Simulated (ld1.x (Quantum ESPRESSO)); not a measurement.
**An ultrasoft potential for Dy, from input to tests**

Task: generate the file, and judge it by its errors in other configurations, its logarithmic derivatives, its ghosts and its cutoff.

Program: ld1.x (Quantum ESPRESSO) 7.5. Reference atom: PBEsol, scalar-relativistic, spherical and spin-unpolarised. All values are calculated.

## (1) Starting point

The settings as typed:

```json
{"element": "dysprosium (Dy, Z = 66)", "type": "ultrasoft", "frozen core": "[Kr] 4d10", "valence charge": "20", "reference configuration": "4f10 5s2 5p6 5d0 6s0.5 6p0 (charge +1.5)", "partial waves": "5s (bound): rcut 1.65, rcutus 1.90 bohr; 6s (bound): rcut 1.65, rcutus 1.90 bohr; 5p (bound): rcut 2.00, rcutus 2.10 bohr; 6p (bound, empty): rcut 2.00, rcutus 2.10 bohr; 5d (bound, empty): rcut 2.30, rcutus 3.15 bohr; 5d channel at 4 Ry: rcut 2.30, rcutus 3.15 bohr; 4f (bound): rcut 0.90, rcutus 1.20 bohr; 4f channel at 3.6 Ry: rcut 0.90, rcutus 1.20 bohr", "local potential": "all-electron potential smoothed inside 3.05 bohr (lloc = -1)", "core correction": "a·sin(br)/r model core, default radius (core density twice the valence density)", "augmentation charge": "built from norm-conserving waves at rcut, not smoothed further"}
```

## (2) Generating the potential

Contents of Dy.in:

```
 &input
   title='Dy', zed=66., rel=1, dft='PBESOL', iswitch=3,
   config='[Xe] 4f10 5d0 6s0.5 6p0',
   nld=4, rlderiv=3.40, eminld=-6.0, emaxld=5.0, deld=0.02
 /
 &inputp
   pseudotype=3, tm=.true., lloc=-1, rcloc=3.05,
   nlcc=.true.,
   file_pseudopw='Dy.UPF', file_wfcaegen='ae.wfc', file_wfcncgen='nc.wfc', file_beta='beta', file_chi='chi', file_wfcusgen='us.wfc'
 /
8
5S  1  0   2.00   0.00  1.65  1.90  0.0
6S  2  0   0.50   0.00  1.65  1.90  0.0
5P  2  1   6.00   0.00  2.00  2.10  0.0
6P  3  1   0.00   0.00  2.00  2.10  0.0
5D  3  2   0.00   0.00  2.30  3.15  0.0
5D  3  2   0.00   4.00  2.30  3.15  0.0
4F  4  3  10.00   0.00  0.90  1.20  0.0
4F  4  3   0.00   3.60  0.90  1.20  0.0
 &test
   configts(1)='4f10 5s2 5p6 5d0 6s0.5 6p0'
 /
```

On the command line:

```sh
ld1.x < Dy.in > Dy.out
```

What the program wrote to Dy.out (without the banner and most projector matrices):

```text
     Program LD1 v.7.5
     --------------------------- All-electron run ----------------------------

     Dy
     scalar relativistic calculation

     atomic number is 66.00
     dft =PBESOL   lsd =0 sic =0 latt =0  beta=0.20 tr2=1.0E-14
     Exchange-correlation= PBESOL
                           (   1   4  10   8   0   0   0)
     mesh =1265 r(mesh) = 100.51885 a.u. xmin = -7.00 dx = 0.01250
     1 Ry =  13.60569312 eV, c = 137.03599908

     n l     nl                  e(Ry)          e(Ha)          e(eV)
     1 0     1S 1( 2.00)     -3943.2876     -1971.6438    -53651.1616
     2 0     2S 1( 2.00)      -657.2869      -328.6435     -8942.8439
     2 1     2P 1( 6.00)      -583.3270      -291.6635     -7936.5682
     3 0     3S 1( 2.00)      -146.8595       -73.4298     -1998.1259
     3 1     3P 1( 6.00)      -124.1595       -62.0798     -1689.2766
     4 0     4S 1( 2.00)       -29.6193       -14.8097      -402.9911
     4 1     4P 1( 6.00)       -22.1470       -11.0735      -301.3257
     3 2     3D 1(10.00)       -94.9677       -47.4838     -1292.1007
     5 0     5S 1( 2.00)        -4.3474        -2.1737       -59.1490
     5 1     5P 1( 6.00)        -2.6113        -1.3057       -35.5291
     4 2     4D 1(10.00)       -11.9764        -5.9882      -162.9477
     4 3     4F 1(10.00)        -0.9721        -0.4861       -13.2263
     5 2     5D 1( 0.00)        -0.7409        -0.3705       -10.0806
     6 0     6S 1( 0.50)        -0.8478        -0.4239       -11.5347
     6 1     6P 1( 0.00)        -0.5648        -0.2824        -7.6841

     final scf error:  4.8E-15 reached in  27 iterations

     Etot =  -24305.653565 Ry,  -12152.826783 Ha, -330695.263564 eV

     Ekin =   26223.201730 Ry,   13111.600865 Ha,  356784.835438 eV
     Encl =  -59444.871394 Ry,  -29722.435697 Ha, -808788.677919 eV
     Eh   =    9433.528883 Ry,    4716.764442 Ha,  128349.699052 eV
     Exc  =    -517.512785 Ry,    -258.756392 Ha,   -7041.120135 eV

     normalization and overlap integrals

     s(1S/1S) =  1.000000  <r> =   0.0211  <r2> =    0.0006  r(max) =   0.0134
     s(2S/2S) =  1.000000  <r> =   0.0898  <r2> =    0.0095  r(max) =   0.0760
     s(2P/2P) =  1.000000  <r> =   0.0795  <r2> =    0.0077  r(max) =   0.0614
     s(3S/3S) =  1.000000  <r> =   0.2346  <r2> =    0.0629  r(max) =   0.2145
     s(3P/3P) =  1.000000  <r> =   0.2335  <r2> =    0.0632  r(max) =   0.2118
     s(4S/4S) =  1.000000  <r> =   0.5301  <r2> =    0.3172  r(max) =   0.4955
     s(4P/4P) =  1.000000  <r> =   0.5618  <r2> =    0.3592  r(max) =   0.5145
     s(3D/3D) =  1.000000  <r> =   0.2121  <r2> =    0.0529  r(max) =   0.1734
     s(5S/5S) =  1.000000  <r> =   1.3003  <r2> =    1.9046  r(max) =   1.1593
     s(5P/5P) =  1.000000  <r> =   1.5386  <r2> =    2.6940  r(max) =   1.3302
     s(4D/4D) =  1.000000  <r> =   0.6100  <r2> =    0.4322  r(max) =   0.5341
     s(4F/4F) =  1.000000  <r> =   0.8705  <r2> =    1.0378  r(max) =   0.5408
     s(5D/5D) =  1.000000  <r> =   2.6009  <r2> =    8.0639  r(max) =   1.9598
     s(6S/6S) =  1.000000  <r> =   3.5508  <r2> =   14.1601  r(max) =   3.1122
     s(6P/6P) =  1.000000  <r> =   4.5188  <r2> =   22.9261  r(max) =   3.9962

     ------------------------ End of All-electron run ------------------------

     --------------------- Generating US pseudopotential ---------------------

      Generating local potential from pseudized AE potential:
      Matching radius rcloc =   3.0500

      Local pseudo, rcloc= 3.035 Estimated cut-off energy=     2.50 Ry

      Computing core charge for nlcc:

       r > 0.75 : true rho core
       r < 0.75 : rho core = a sin(br)/r    a=  53.88  b=   3.49

      Integrated core pseudo-charge :  15.87

      Wfc   5S  rcut= 1.666  Using Troullier-Martins method
      Wfc-us  5S rcutus= 1.888  Estimated cut-off energy=    15.02 Ry

      Wfc   6S  rcut= 1.666  Using Troullier-Martins method
      Wfc-us  6S rcutus= 1.888  Estimated cut-off energy=    29.37 Ry

      Wfc   5P  rcut= 1.984  Using Troullier-Martins method
      Wfc-us  5P rcutus= 2.086  Estimated cut-off energy=    19.05 Ry

      Wfc   6P  rcut= 1.984  Using Troullier-Martins method
      Wfc-us  6P rcutus= 2.086  Estimated cut-off energy=    32.83 Ry

      Wfc   5D  rcut= 2.306  Using Troullier-Martins method
      Wfc-us  5D rcutus= 3.112  Estimated cut-off energy=    11.95 Ry

      Wfc   5D  rcut= 2.306  Using Troullier-Martins method
      Wfc-us  5D rcutus= 3.112  Estimated cut-off energy=    16.04 Ry

      Wfc   4F  rcut= 0.892  Using Troullier-Martins method
      Wfc-us  4F rcutus= 1.204  Estimated cut-off energy=   109.13 Ry

      Wfc   4F  rcut= 0.892  Using Troullier-Martins method
      Wfc-us  4F rcutus= 1.204  Estimated cut-off energy=   188.14 Ry

     ------------------- End of pseudopotential generation -------------------

     [... the all-electron block is printed once more ...]


     Computing logarithmic derivative in   3.41820

       Warning: n=4, l=3 expected 0 nodes, found 1
       Setting wfc to zero for this iteration
       (This warning will only be printed once per wavefunction)

       Warning: n=1, l=0 expected 0 nodes, found 1
       Setting wfc to zero for this iteration
       (This warning will only be printed once per wavefunction)

     Computing logarithmic derivative in   3.41820
     Computing the partial wave expansion
     R is outside the sphere for l=    0 j= 0.00
     R is outside the sphere for l=    0 j= 0.00
     R is outside the sphere for l=    1 j= 0.00
     R is outside the sphere for l=    1 j= 0.00
     R is outside the sphere for l=    2 j= 0.00
     R is outside the sphere for l=    2 j= 0.00
     R is outside the sphere for l=    3 j= 0.00
     R is outside the sphere for l=    3 j= 0.00

     ---------------------- Testing the pseudopotential ----------------------

     Dy
     scalar relativistic calculation

     atomic number is 66.00   valence charge is 20.00
     dft =PBESOL   lsd =0 sic =0 latt =0  beta=0.20 tr2=1.0E-14
     mesh =1265 r(mesh) = 100.51885 xmin = -7.00 dx = 0.01250

     n l     nl             e AE (Ry)        e PS (Ry)    De AE-PS (Ry)
     4 3     4F   1(10.00)       -0.97212       -1.00416        0.03204  !
     1 0     5S   1( 2.00)       -4.34737       -4.37250        0.02513  !
     2 1     5P   1( 6.00)       -2.61134       -2.63492        0.02357  !
     3 2     5D   1( 0.00)       -0.74091       -0.75889        0.01798  !
     2 0     6S   1( 0.50)       -0.84778       -0.75984       -0.08794  !
     3 1     6P   1( 0.00)       -0.56477       -0.52680       -0.03797  !

     eps = 8.7E-15  iter = 18

     Etot =  -24305.653565 Ry,  -12152.826783 Ha, -330695.263564 eV
     Etotps =  -341.083234 Ry,    -170.541617 Ha,   -4640.673811 eV

     Ekin =     108.575202 Ry,      54.287601 Ha,    1477.240873 eV
     Encl =    -558.301079 Ry,    -279.150539 Ha,   -7596.073150 eV
     Ehrt =     266.856407 Ry,     133.428203 Ha,    3630.766377 eV
     Ecxc =     -86.682017 Ry,     -43.341009 Ha,   -1179.368926 eV
     (Ecc =     -44.423507 Ry,     -22.211753 Ha,    -604.412601 eV)
     Epseu=     -71.531746 Ry,     -35.765873 Ha,    -973.238986 eV

     ---------------------- End of pseudopotential test ----------------------
```

It took 5 s on 1 thread of Neoverse-V1, shared host. (Generation and the later configuration tests together.)

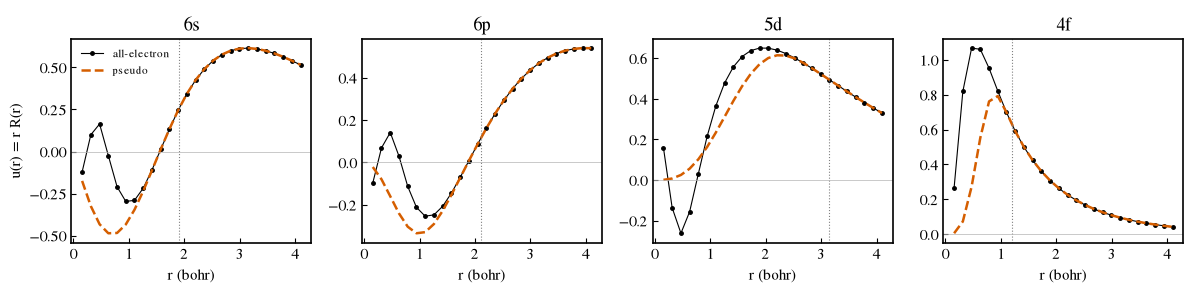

All-electron and pseudo partial waves (6s, 6p, 5d, 4f), with the matching radii dotted. The curves join 26 sampled radii, too few to resolve the innermost nodes.

(Continued in part 2 of 2.)
